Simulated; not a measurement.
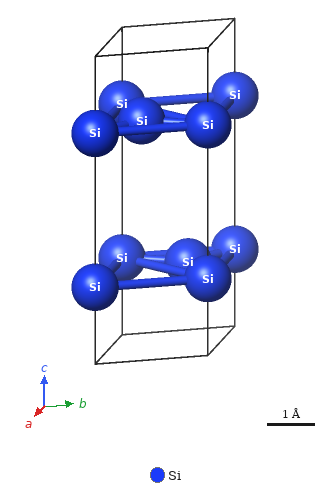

**Figure 1.** The structure as given in the input (ball-and-stick view of the cell of the calculation, seen slightly off an axis). An atom can appear more than once, as a periodic image. Near neighbours in the periodic cell (some may lie outside the picture): Si has 9 Si at 1.46 to 2.53 Å.

# Geometry relaxation of Si (part 1 of 2)

System: Si (P6₃/mmc, 4 atoms in the cell).
Method: DFT, PBEsol, PAW with the program's default frozen-core files, scalar-relativistic, no spin polarisation.

The structure was built on a prototype by a generator; it need not be a known phase. Its volume is 0.67 times that of the source entry. It belongs to a series of runs on one base structure; here: graphite relaxed under pressure, PAW files.

Input file:
```yaml
crystal:
  lattice:
    - [2.529749509, 0.0, 0.0]
    - [-1.2648747545, 2.19082734, 0.0]
    - [0.0, 0.0, 6.8303236744]
  atoms:
    - { symbol: Si, position: [0.0, 0.0, 0.25] }
    - { symbol: Si, position: [0.0, 0.0, 0.75] }
    - { symbol: Si, position: [0.3333333333, 0.6666666667, 0.25] }
    - { symbol: Si, position: [0.6666666667, 0.3333333333, 0.75] }
kpoints:
  mp_grid: { grid: [12, 12, 4] }
scf:
  occupations: { method: fermi_dirac, width: 0.1 }
hamiltonian:
  xc: pbesol
  pseudopotentials: { kind: paw }
output:
  forces: true
  stress: true
  eigenvalues: true
relax:
  f_tol: 0.005
  max_steps: 40
  cell: { p_target: 160.0, stress_tol: 0.08 }
```

Machine: 1 thread of Arm Neoverse V2, 24 GiB of memory available, shared host.

Command:
```bash
dft run input.yaml --threads 1 --pin off --max-ram 3584MiB --backend cpu --events-out ev --progress --plain --runs-dir out
```

What the program printed:
```
Engine: dft, aarch64-unknown-linux-gnu
Pseudopotentials: kind: paw
Pseudopotential: Si, paw, valence charge 4, recommended cutoff 420 eV (normal), Si.paw
Functional definition: PBEsol
  exchange = pbesol_x
  correlation = pbesol_c
Crystal: 4 atoms, lattice volume = 37.855 Å³
Basis set: ecut = 420 eV, 725 PW (Γ), exchange–correlation on 36×36×96 points (8 copies of the dense FFT grid, shifted against one another)
Bands: 12, of which v1, the nominal top of the filled ones, is band 8 counted from 1 (7 counted from 0)
Symmetry: 24 space group operations
Space group: P63/mmc (ITA 194), of the structure as read, at distance tolerance 3.4e-5 Å
k-points: 57 of 576
Non-local potential: Si, projectors of the file, l = 0: 2, l = 1: 2, l = 2: 2
PAW form: soft (Blöchl's): semilocal exchange-correlation on the pseudo side does not see the compensation charge
PAW frozen core: Si, regenerated for the run's functional, and the local potential with it (the file was generated under x = pbe(κ = 0.804, μ = 0.2195149727645171), c = pbe(β = 0.06672455060314922))
PAW one-centre angular grid: Si, 110 points (default); XC on 64 Gauss nodes
Initial density: superposition of atomic densities (neutral atoms: chi_scale 0, normalization atom), corrected by the library's trained network
Initial wavefunctions: pseudopotential atomic-orbital guess
Functional: x = pbesol(κ = 0.804, μ = 0.12345679012345678), c = pbesol(β = 0.046)
SCF iter   1: F=—  HF=-2407.647361 eV  |F-HF|=—  |Δ(HF+E_count)|=         —  Δρ=7.09e-2  dr2=2.23e0  ethr=1.77e-3  ⟨swp⟩=7.0  Hψ=12569  notcnv=0  defer=9
automatic band count: the SCF goes on with 16 bands, as 12 were too few: the levels above may hold too much charge
preconditioner: auto → none  [metal: Δε(μ)=0.070 eV  Ē_g=12.901 eV  σ=0.100 eV  W_gap=0.17  n_scr=4 (ndim 8)  ℏωp=24.1 eV  f_vac=0.000  D(μ)=1.11/eV (n_scr^D=4)  sad-step TF]
SCF iter   2: F=—  HF=-2407.048169 eV  |F-HF|=—  |Δ(HF+E_count)|=   5.99e-1  Δρ=4.09e-2  dr2=8.57e-1  ethr=1.77e-3  ⟨swp⟩=2.7  Hψ=2161  notcnv=0  defer=99
SCF iter   3: F=—  HF=-2406.677256 eV  |F-HF|=—  |Δ(HF+E_count)|=   3.71e-1  Δρ=4.58e-3  dr2=6.21e-3  ethr=1.77e-3  ⟨swp⟩=3.1  Hψ=1989  notcnv=0  defer=99
SCF iter   4: F=—  HF=-2406.678593 eV  |F-HF|=—  |Δ(HF+E_count)|=   1.34e-3  Δρ=5.11e-4  dr2=9.66e-5  ethr=3.88e-5  ⟨swp⟩=2.3  Hψ=1581  notcnv=0  defer=93
SCF iter   5: F=—  HF=-2406.678567 eV  |F-HF|=—  |Δ(HF+E_count)|=   2.64e-5  Δρ=8.70e-5  dr2=2.45e-6  ethr=6.04e-7  ⟨swp⟩=2.3  Hψ=1292  notcnv=0  defer=93
SCF iter   6: F=—  HF=-2406.678566 eV  |F-HF|=—  |Δ(HF+E_count)|=   8.01e-7  Δρ=1.75e-5  dr2=1.22e-7  ethr=6.25e-10  ⟨swp⟩=12.4  Hψ=6191  notcnv=0
SCF iter   7: F=-2406.678566 eV  HF=-2406.678566 eV  |F-HF|=2.93e-9  |Δ(HF+E_count)|=   3.88e-8  Δρ=2.91e-6  dr2=4.19e-9  ethr=6.25e-10  ⟨swp⟩=4.2  Hψ=2480  notcnv=0
SCF 1 converged in 7 iterations: F = -2406.678566 eV  dr2 = 4.19e-9
  greatest PAW one-centre occupation: 0.940 electrons in one spin orbital (limit 2), on the Si atom at site 1 (counted from 0), in its partial waves of l = 0
relax step   1: F+E_penalty+E_count = -2406.67856597 eV  Δ(F+E_penalty+E_count) = +0.000e0 eV  max|allowed force component| = 5.644e-16 eV/Å  Δτ_max = 0.0000 Å  P = +633.100 GPa  Ω = 37.855 Å³  (7 SCF iters, dr2 threshold 1.00e-7 eV, accepted)
Crystal: 4 atoms, lattice volume = 41.067 Å³
Basis set: ecut = 420 eV, 821 PW (Γ), exchange–correlation on 36×36×96 points (8 copies of the dense FFT grid, shifted against one another)
Bands: 16, of which v1, the nominal top of the filled ones, is band 8 counted from 1 (7 counted from 0)
Initial density: handed on by an earlier stage of this run
Initial wavefunctions: those handed on with the density
iter 1 solved again at ethr=1.29e-3 eV; its pass at ethr=3.10e-3 eV (dr2=2.07e-1 eV) is discarded
SCF iter   1: F=—  HF=-2426.314434 eV  |F-HF|=—  |Δ(HF+E_count)|=         —  Δρ=2.02e-2  dr2=1.99e-1  ethr=1.29e-3  ⟨swp⟩=1.3  Hψ=7109  notcnv=0
preconditioner: auto → none  [metal: Δε(μ)=0.078 eV  Ē_g=12.377 eV  σ=0.100 eV  W_gap=0.19  n_scr=4 (ndim 8)  ℏωp=23.2 eV  f_vac=0.000  D(μ)=1.33/eV (n_scr^D=4)]
SCF iter   2: F=—  HF=-2426.238910 eV  |F-HF|=—  |Δ(HF+E_count)|=   7.55e-2  Δρ=8.29e-3  dr2=2.23e-2  ethr=1.25e-3  ⟨swp⟩=3.0  Hψ=1724  notcnv=0  defer=1
SCF iter   3: F=—  HF=-2426.231496 eV  |F-HF|=—  |Δ(HF+E_count)|=   7.41e-3  Δρ=1.49e-3  dr2=6.41e-4  ethr=1.39e-4  ⟨swp⟩=2.3  Hψ=1496  notcnv=0  defer=2
SCF iter   4: F=—  HF=-2426.231562 eV  |F-HF|=—  |Δ(HF+E_count)|=   6.61e-5  Δρ=1.47e-4  dr2=3.77e-6  ethr=4.01e-6  ⟨swp⟩=2.2  Hψ=1337  notcnv=0  defer=2
SCF iter   5: F=—  HF=-2426.231565 eV  |F-HF|=—  |Δ(HF+E_count)|=   3.23e-6  Δρ=2.93e-5  dr2=1.16e-7  ethr=2.35e-8  ⟨swp⟩=2.2  Hψ=1286  notcnv=0  defer=2
SCF iter   6: F=-2426.231565 eV  HF=-2426.231565 eV  |F-HF|=4.82e-11  |Δ(HF+E_count)|=   3.08e-8  Δρ=1.20e-6  dr2=3.66e-10  ethr=7.23e-10  ⟨swp⟩=4.6  Hψ=4549  notcnv=0
SCF 2 converged in 6 iterations: F = -2426.231565 eV  dr2 = 3.66e-10
[... from here on the iterations of each SCF are left out, up to the last one ...]
relax step   2: F+E_penalty+E_count = -2426.23156494 eV  Δ(F+E_penalty+E_count) = -1.955e1 eV  max|allowed force component| = 9.714e-17 eV/Å  Δτ_max = 0.0000 Å  P = +485.610 GPa  Ω = 41.067 Å³  energy of the carried Pulay correction = -2.314e-3 eV  (6 SCF iters, dr2 threshold 4.00e-7 eV, accepted)
Crystal: 4 atoms, lattice volume = 43.874 Å³
Basis set: ecut = 420 eV, 861 PW (Γ), exchange–correlation on 36×36×96 points (8 copies of the dense FFT grid, shifted against one another)
preconditioner: auto → none  [metal: Δε(μ)=0.089 eV  Ē_g=12.091 eV  σ=0.100 eV  W_gap=0.21  n_scr=4 (ndim 8)  ℏωp=22.4 eV  f_vac=0.000  D(μ)=1.16/eV (n_scr^D=4)]
SCF 3 converged in 6 iterations: F = -2441.632725 eV  dr2 = 9.74e-11
relax step   3: F+E_penalty+E_count = -2441.63272522 eV  Δ(F+E_penalty+E_count) = -1.540e1 eV  max|allowed force component| = 3.007e-16 eV/Å  Δτ_max = 0.0000 Å  P = +372.297 GPa  Ω = 43.874 Å³  energy of the carried Pulay correction = -4.171e-3 eV  (6 SCF iters, dr2 threshold 4.00e-7 eV, accepted)
Crystal: 4 atoms, lattice volume = 45.900 Å³
Basis set: ecut = 420 eV, 909 PW (Γ), exchange–correlation on 36×36×96 points (8 copies of the dense FFT grid, shifted against one another)
preconditioner: auto → none  [metal: Δε(μ)=0.049 eV  Ē_g=11.904 eV  σ=0.100 eV  W_gap=0.12  n_scr=4 (ndim 8)  ℏωp=21.9 eV  f_vac=0.000  D(μ)=1.34/eV (n_scr^D=4)]
SCF 4 converged in 6 iterations: F = -2453.564697 eV  dr2 = 3.00e-11
relax step   4: F+E_penalty+E_count = -2453.56469660 eV  Δ(F+E_penalty+E_count) = -1.193e1 eV  max|allowed force component| = 2.591e-16 eV/Å  Δτ_max = 0.0000 Å  P = +288.011 GPa  Ω = 45.900 Å³  energy of the carried Pulay correction = -5.408e-3 eV  (6 SCF iters, dr2 threshold 4.00e-7 eV, accepted)
Crystal: 4 atoms, lattice volume = 46.589 Å³
Basis set: ecut = 420 eV, 871 PW (Γ), exchange–correlation on 36×36×96 points (8 copies of the dense FFT grid, shifted against one another)
preconditioner: auto → none  [metal: Δε(μ)=0.021 eV  Ē_g=11.806 eV  σ=0.100 eV  W_gap=0.05  n_scr=4 (ndim 8)  ℏωp=21.8 eV  f_vac=0.000  D(μ)=1.09/eV (n_scr^D=2)]
the search or the solves at the SCF's close seem to have found levels that the self-consistency loop had missed (the run counts 1). By its estimate they hold under 1e-12 electrons; where the run keeps them, the occupations were computed again with them
SCF 5 converged in 6 iterations: F = -2461.227724 eV  dr2 = 6.53e-11
relax step   5: F+E_penalty+E_count = -2461.22772379 eV  Δ(F+E_penalty+E_count) = -7.663e0 eV  max|allowed force component| = 3.701e-17 eV/Å  Δτ_max = 0.0000 Å  P = +235.702 GPa  Ω = 46.589 Å³  energy of the carried Pulay correction = -5.773e-3 eV  (6 SCF iters, dr2 threshold 4.00e-7 eV, accepted)
Crystal: 4 atoms, lattice volume = 46.231 Å³
Basis set: ecut = 420 eV, 883 PW (Γ), exchange–correlation on 36×36×96 points (8 copies of the dense FFT grid, shifted against one another)
preconditioner: auto → none  [metal: Δε(μ)=0.064 eV  Ē_g=11.818 eV  σ=0.100 eV  W_gap=0.16  n_scr=4 (ndim 8)  ℏωp=21.8 eV  f_vac=0.000  D(μ)=0.77/eV (n_scr^D=2)]
SCF 6 converged in 6 iterations: F = -2465.785978 eV  dr2 = 3.26e-12
relax step   6: F+E_penalty+E_count = -2465.78597775 eV  Δ(F+E_penalty+E_count) = -4.558e0 eV  max|allowed force component| = 1.399e-16 eV/Å  Δτ_max = 0.0000 Å  P = +205.283 GPa  Ω = 46.231 Å³  energy of the carried Pulay correction = -5.498e-3 eV  (6 SCF iters, dr2 threshold 4.00e-7 eV, accepted)
Crystal: 4 atoms, lattice volume = 45.171 Å³
Basis set: ecut = 420 eV, 881 PW (Γ), exchange–correlation on 36×36×96 points (8 copies of the dense FFT grid, shifted against one another)
preconditioner: auto → none  [metal: Δε(μ)=0.027 eV  Ē_g=11.922 eV  σ=0.100 eV  W_gap=0.07  n_scr=2 (ndim 8)  ℏωp=22.1 eV  f_vac=0.000  D(μ)=1.09/eV (n_scr^D=2)]
SCF 7 converged in 6 iterations: F = -2468.572923 eV  dr2 = 2.49e-11
relax step   7: F+E_penalty+E_count = -2468.57292293 eV  Δ(F+E_penalty+E_count) = -2.787e0 eV  max|allowed force component| = 3.730e-17 eV/Å  Δτ_max = 0.0000 Å  P = +189.278 GPa  Ω = 45.171 Å³  energy of the carried Pulay correction = -4.785e-3 eV  (6 SCF iters, dr2 threshold 4.00e-7 eV, accepted)
Crystal: 4 atoms, lattice volume = 43.752 Å³
Basis set: ecut = 420 eV, 857 PW (Γ), exchange–correlation on 36×36×96 points (8 copies of the dense FFT grid, shifted against one another)
preconditioner: auto → none  [metal: Δε(μ)=0.071 eV  Ē_g=12.085 eV  σ=0.100 eV  W_gap=0.17  n_scr=8 (ndim 8)  ℏωp=22.5 eV  f_vac=0.000  D(μ)=1.47/eV (n_scr^D=8)]
SCF 8 converged in 6 iterations: F = -2470.379114 eV  dr2 = 1.42e-11
relax step   8: F+E_penalty+E_count = -2470.37911382 eV  Δ(F+E_penalty+E_count) = -1.806e0 eV  max|allowed force component| = 1.596e-16 eV/Å  Δτ_max = 0.0000 Å  P = +180.897 GPa  Ω = 43.752 Å³  energy of the carried Pulay correction = -3.824e-3 eV  (6 SCF iters, dr2 threshold 4.00e-7 eV, accepted)
Crystal: 4 atoms, lattice volume = 42.034 Å³
Basis set: ecut = 420 eV, 831 PW (Γ), exchange–correlation on 36×36×96 points (8 copies of the dense FFT grid, shifted against one another)
preconditioner: auto → none  [metal: Δε(μ)=0.082 eV  Ē_g=12.342 eV  σ=0.100 eV  W_gap=0.20  n_scr=8 (ndim 8)  ℏωp=22.9 eV  f_vac=0.000  D(μ)=1.18/eV (n_scr^D=8)]
SCF 9 converged in 6 iterations: F = -2471.482522 eV  dr2 = 2.21e-11
relax step   9: F+E_penalty+E_count = -2471.48252218 eV  Δ(F+E_penalty+E_count) = -1.103e0 eV  max|allowed force component| = 1.550e-16 eV/Å  Δτ_max = 0.0000 Å  P = +179.665 GPa  Ω = 42.034 Å³  energy of the carried Pulay correction = -2.629e-3 eV  (6 SCF iters, dr2 threshold 4.00e-7 eV, accepted)
Crystal: 4 atoms, lattice volume = 40.180 Å³
Basis set: ecut = 420 eV, 759 PW (Γ), exchange–correlation on 36×36×96 points (8 copies of the dense FFT grid, shifted against one another)
preconditioner: auto → none  [metal: Δε(μ)=0.075 eV  Ē_g=12.666 eV  σ=0.100 eV  W_gap=0.18  n_scr=8 (ndim 8)  ℏωp=23.4 eV  f_vac=0.000  D(μ)=1.00/eV (n_scr^D=2)]
SCF 10 converged in 6 iterations: F = -2471.902579 eV  dr2 = 4.98e-11
relax step  10: F+E_penalty+E_count = -2471.90257881 eV  Δ(F+E_penalty+E_count) = -4.201e-1 eV  max|allowed force component| = 4.025e-16 eV/Å  Δτ_max = 0.0000 Å  P = +184.450 GPa  Ω = 40.180 Å³  energy of the carried Pulay correction = -1.286e-3 eV  (6 SCF iters, dr2 threshold 4.00e-7 eV, accepted)
Crystal: 4 atoms, lattice volume = 38.530 Å³
Basis set: ecut = 420 eV, 769 PW (Γ), exchange–correlation on 36×36×96 points (8 copies of the dense FFT grid, shifted against one another)
preconditioner: auto → none  [metal: Δε(μ)=0.014 eV  Ē_g=13.025 eV  σ=0.100 eV  W_gap=0.03  n_scr=8 (ndim 8)  ℏωp=23.9 eV  f_vac=0.000  D(μ)=0.97/eV (n_scr^D=2)]
SCF 11 converged in 6 iterations: F = -2471.888540 eV  dr2 = 2.30e-11
relax step  11: F+E_penalty+E_count = -2471.88854000 eV  Δ(F+E_penalty+E_count) = +1.404e-2 eV  max|allowed force component| = 9.529e-16 eV/Å  Δτ_max = 0.0000 Å  P = +190.549 GPa  Ω = 38.530 Å³  energy of the carried Pulay correction = -2.865e-5 eV  (6 SCF iters, dr2 threshold 4.00e-7 eV, accepted)
Crystal: 4 atoms, lattice volume = 39.531 Å³
Basis set: ecut = 420 eV, 775 PW (Γ), exchange–correlation on 36×36×96 points (8 copies of the dense FFT grid, shifted against one another)
preconditioner: auto → none  [metal: Δε(μ)=0.126 eV  Ē_g=12.840 eV  σ=0.100 eV  W_gap=0.28  n_scr=8 (ndim 8)  ℏωp=23.6 eV  f_vac=0.000  D(μ)=1.42/eV (n_scr^D=8)]
the search or the solves at the SCF's close seem to have found levels that the self-consistency loop had missed (the run counts 1). By its estimate they hold under 1e-12 electrons; where the run keeps them, the occupations were computed again with them
SCF 12 converged in 6 iterations: F = -2473.327660 eV  dr2 = 6.66e-10
relax step  12: F+E_penalty+E_count = -2473.32765959 eV  Δ(F+E_penalty+E_count) = -1.439e0 eV  max|allowed force component| = 5.719e-16 eV/Å  Δτ_max = 0.0000 Å  P = +165.094 GPa  Ω = 39.531 Å³  energy of the carried Pulay correction = -7.147e-4 eV  (6 SCF iters, dr2 threshold 4.00e-7 eV, accepted)
Crystal: 4 atoms, lattice volume = 39.812 Å³
Basis set: ecut = 420 eV, 781 PW (Γ), exchange–correlation on 36×36×96 points (8 copies of the dense FFT grid, shifted against one another)
preconditioner: auto → none  [metal: Δε(μ)=0.090 eV  Ē_g=12.811 eV  σ=0.100 eV  W_gap=0.21  n_scr=8 (ndim 8)  ℏωp=23.5 eV  f_vac=0.000  D(μ)=1.25/eV (n_scr^D=8)]
the search or the solves at the SCF's close seem to have found levels that the self-consistency loop had missed (the run counts 1). By its estimate they hold under 1e-12 electrons; where the run keeps them, the occupations were computed again with them
SCF 13 converged in 6 iterations: F = -2473.688237 eV  dr2 = 4.78e-11
relax step  13: F+E_penalty+E_count = -2473.68823663 eV  Δ(F+E_penalty+E_count) = -3.606e-1 eV  max|allowed force component| = 6.974e-16 eV/Å  Δτ_max = 0.0000 Å  P = +162.265 GPa  Ω = 39.812 Å³  energy of the carried Pulay correction = -9.308e-4 eV  (6 SCF iters, dr2 threshold 4.00e-7 eV, accepted)
Crystal: 4 atoms, lattice volume = 39.987 Å³
preconditioner: auto → none  [metal: Δε(μ)=0.028 eV  Ē_g=12.782 eV  σ=0.100 eV  W_gap=0.07  n_scr=8 (ndim 8)  ℏωp=23.5 eV  f_vac=0.000  D(μ)=1.20/eV (n_scr^D=8)]
SCF 14 converged in 6 iterations: F = -2473.865014 eV  dr2 = 1.32e-12
relax step  14: F+E_penalty+E_count = -2473.86501420 eV  Δ(F+E_penalty+E_count) = -1.768e-1 eV  max|allowed force component| = 1.248e-15 eV/Å  Δτ_max = 0.0000 Å  P = +160.000 GPa  Ω = 39.987 Å³  energy of the carried Pulay correction = -1.058e-3 eV  (6 SCF iters, dr2 threshold 4.00e-7 eV, accepted)
Crystal: 4 atoms, lattice volume = 39.985 Å³
preconditioner: auto → none  [metal: Δε(μ)=0.020 eV  Ē_g=12.784 eV  σ=0.100 eV  W_gap=0.05  n_scr=8 (ndim 8)  ℏωp=23.5 eV  f_vac=0.000  D(μ)=1.20/eV (n_scr^D=8)]
SCF 15 converged in 6 iterations: F = -2473.863031 eV  dr2 = 7.46e-15
relax step  15: F+E_penalty+E_count = -2473.86303079 eV  Δ(F+E_penalty+E_count) = +1.983e-3 eV  max|allowed force component| = 3.284e-16 eV/Å  Δτ_max = 0.0000 Å  P = +159.999 GPa  Ω = 39.985 Å³  energy of the carried Pulay correction = -1.057e-3 eV  (6 SCF iters, dr2 threshold 3.03e-7 eV, accepted)
Basis set: ecut = 420 eV, 781 PW (Γ), exchange–correlation on 48×48×54 points (8 copies of the dense FFT grid, shifted against one another)
Initial wavefunctions: pseudopotential atomic-orbital guess (no wavefunctions were taken with the density)
preconditioner: auto → none  [metal: Δε(μ)=0.036 eV  Ē_g=12.778 eV  σ=0.100 eV  W_gap=0.09  n_scr=8 (ndim 8)  ℏωp=23.5 eV  f_vac=0.000  D(μ)=1.19/eV (n_scr^D=8)]
SCF 16 converged in 6 iterations: F = -2474.192271 eV  dr2 = 3.77e-12
relax step  16: F+E_penalty+E_count = -2474.19227052 eV  Δ(F+E_penalty+E_count) = -3.292e-1 eV  max|allowed force component| = 4.661e-16 eV/Å  Δτ_max = 0.0000 Å  P = +162.681 GPa  Ω = 39.985 Å³  stress off target by 3.93e0 GPa  SCF on the basis re-selected at this cell (its energy is not comparable with the rows above)  (6 SCF iters)
basis re-selected at this cell: Δ(F+E_penalty+E_count) = -3.292e-1 eV, ΔP = +2.682 GPa vs the last step (what re-selecting the basis moved, of the pressure what is left beyond the Pulay correction that the steps carried, after the strain that the cell walked since its last selection, with what the two solves' SCF thresholds leave and, on support functions, any second-order correction that the steps lacked; it is no measure of the basis error at this ecutwfc). The dense FFT grid was sized anew with the basis: this SCF ran on 24×24×27 points, the steps before it on 18×18×48, so part of this shift can come from that change (see relax.cell in the input reference). This SCF's stress stands 3.93e0 GPa from its target on what of the cell is left free (relax.cell.stress_tol is 8.00e-2 GPa) and its largest allowed force component is 4.66e-16 eV/Å (relax.f_tol is 5.00e-3 eV/Å): not within both, so this SCF does not close the relaxation
Crystal: 4 atoms, lattice volume = 40.153 Å³
Basis set: ecut = 420 eV, 787 PW (Γ), exchange–correlation on 48×48×54 points (8 copies of the dense FFT grid, shifted against one another)
preconditioner: auto → none  [metal: Δε(μ)=0.115 eV  Ē_g=12.750 eV  σ=0.100 eV  W_gap=0.26  n_scr=8 (ndim 8)  ℏωp=23.4 eV  f_vac=0.000  D(μ)=1.23/eV (n_scr^D=8)]
SCF 17 converged in 6 iterations: F = -2474.362031 eV  dr2 = 1.05e-12
  greatest PAW one-centre occupation: 0.770 electrons in one spin orbital (limit 2), on the Si atom at site 1 (counted from 0), in its partial waves of l = 0
relax step  17: F+E_penalty+E_count = -2474.36203081 eV  Δ(F+E_penalty+E_count) = -1.698e-1 eV  max|allowed force component| = 3.423e-16 eV/Å  Δτ_max = 0.0000 Å  P = +160.045 GPa  Ω = 40.153 Å³  energy of the carried Pulay correction = -7.202e-5 eV  (6 SCF iters, dr2 threshold 4.00e-7 eV, accepted)
iter 1 solved again at ethr=1.43e-7 eV; its pass at ethr=3.10e-3 eV (dr2=2.28e-5 eV) is discarded
```

The run behind this (4 atoms in its input) took 36 s of wall time on one thread of Arm Neoverse V2. The machine was shared with other jobs. The program was a development build.
